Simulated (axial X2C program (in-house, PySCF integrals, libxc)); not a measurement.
## Relativistic diatomic calculation for WLi

System: WLi, single determinant with Ω = 5/2.
Method: r2SCAN0, two-component X2C with atomic mean-field Coulomb and Gaunt terms, W dyall-cv3z, Li dyall-cv3z (cores contracted) (axial X2C program (in-house, PySCF integrals, libxc)).

**Input**
```
{"zs": [74, 3], "q": 0, "bas": ["dyall-cv3z", "dyall-cv3z"], "levels": ["PBE0", "HF", "r2SCAN0"], "cc": true, "r0": 2.7, "thr": -1.0, "nmax": 90, "npts": 10, "nst": 2, "ntry": 6}
```

The line is the task of a batch: nuclear charges, charge, bases, the levels to run, a first guess of the distance and further settings. This report covers r2SCAN0 with spin-orbit coupling. The log is that of the reference distance 2.614 Å.

Hardware: 1 thread of Arm Neoverse V1, 24 GiB of memory available, shared host.

The run was one of a batch that the task file lists, launched with:
```bash
python <driver script> task.json out
```

**Log**
```
two-component X2C + atomic mean field  r2SCAN0
basis functions 226  fitting functions 1078  grid points 5085
iter        total energy     max residual
   1     -16149.790009588     3.30e-01
   2     -16149.794553450     6.58e-03
   3     -16149.795047521     2.52e-02
   4     -16149.795230379     6.94e-03
   5     -16149.795281446     5.24e-03
   6     -16149.795303913     2.73e-03
   7     -16149.795310518     5.75e-04
   8     -16149.795312826     1.10e-03
   9     -16149.795313781     1.76e-04
  10     -16149.795313932     4.56e-05
  11     -16149.795313952     3.31e-05
  12     -16149.795313956     8.03e-06
converged
one-electron -22240.74189776  Coulomb 6390.53320995  exact exchange -81.32047704  xc functional -249.20060469  nuclear repulsion 44.94159940  atomic mean-field constant -14.00714382
```

**The points of the curve**

| R (Å) | E (hartree) | dipole (D; origin at the first atom, positive when the second is positive) | highest filled (eV) | lowest empty (eV) |
| --- | --- | --- | --- | --- |
| 2.457 | −16149.793278 | 3.62 | −4.36 | −1.34 |
| 2.536 | −16149.794704 | 3.68 | −4.35 | −1.38 |
| 2.614 | −16149.795314 | 3.74 | −4.33 | −1.41 |
| 2.705 | −16149.795229 | 3.81 | −4.32 | −1.45 |
| 2.797 | −16149.794425 | 3.86 | −4.30 | −1.50 |

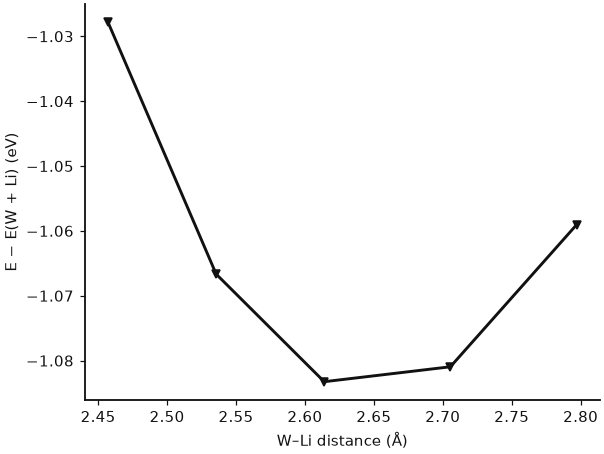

**Figure 1.** Energy at 5 bond lengths, for one set of occupations held fixed; the line joins the points. A polynomial of degree 3 through 5 points gives rₑ = 2.648 Å, ωₑ = 326.2 cm⁻¹ and Bₑ = 0.3557 cm⁻¹. The minimum lies 1.08 eV below W + Li, each computed as one determinant at the same level.

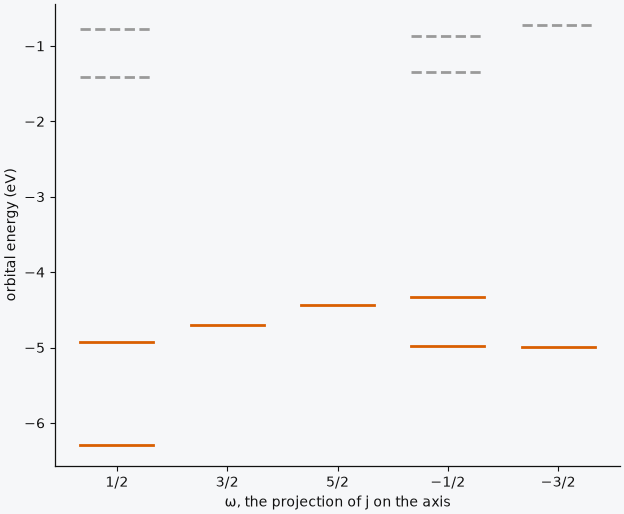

**Figure 2.** Orbital energies near the frontier at 2.61 Å, filled (solid) and empty (dashed). The highest filled spinor (−1/2; 44 % Li s, 41 % W s) lies at −4.33 eV, the lowest empty one (1/2; 41 % Li s, 32 % W p) at −1.41 eV.

**Results in brief**

| quantity | value |
| --- | --- |
| outcome | converged |
| bond length rₑ | 2.648 Å |
| ωₑ | 326.2 cm⁻¹ |
| energy at the minimum | −16149.79538 hartree |
| depth below the fragments | 1.08 eV |
| wall time | 18 s |
| peak memory | 0.54 GiB |

**Notes**

To bear in mind: 5 of the 10 points asked for were kept.
